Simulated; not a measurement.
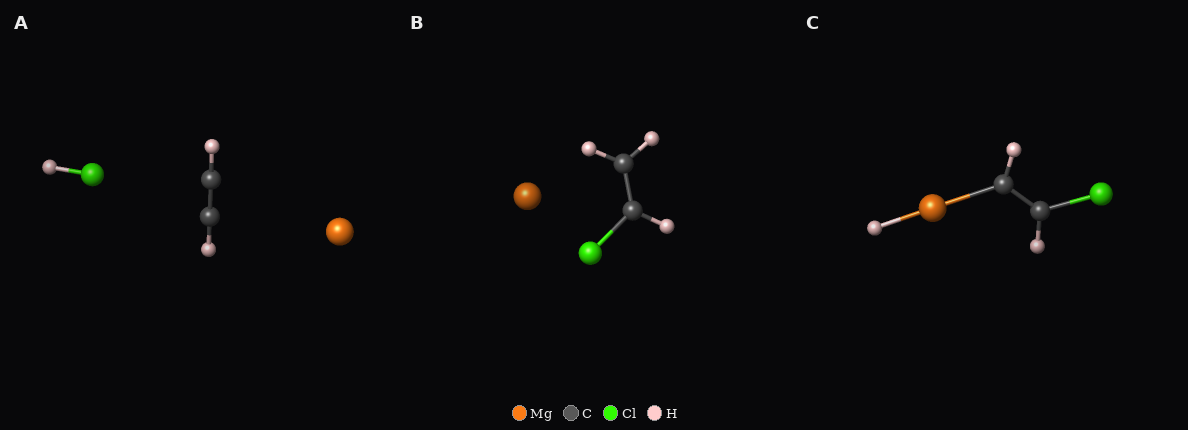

3 stationary structures of one formula. Geometries: PBE0-D4/def2-TZVP. Electronic energies: RHF-CCSD(T) (frozen core)/def2-TZVPP, without zero-point energy. No frequency run is at hand to confirm each as a minimum. Each is one conformer, not always the lowest.

Which structure is the most stable?

Answer. B is lowest (C1); C lies 35.1 kJ/mol above it, A lies 128.6 kJ/mol above it.

Time and hardware: 3 timed runs behind this (CCSD(T)/def2-TZVPP; inputs of 7 atoms) needed 61 to 65 s of wall time each, on 2 threads of Arm Neoverse V1. The hosts were shared, and the program was a development build.
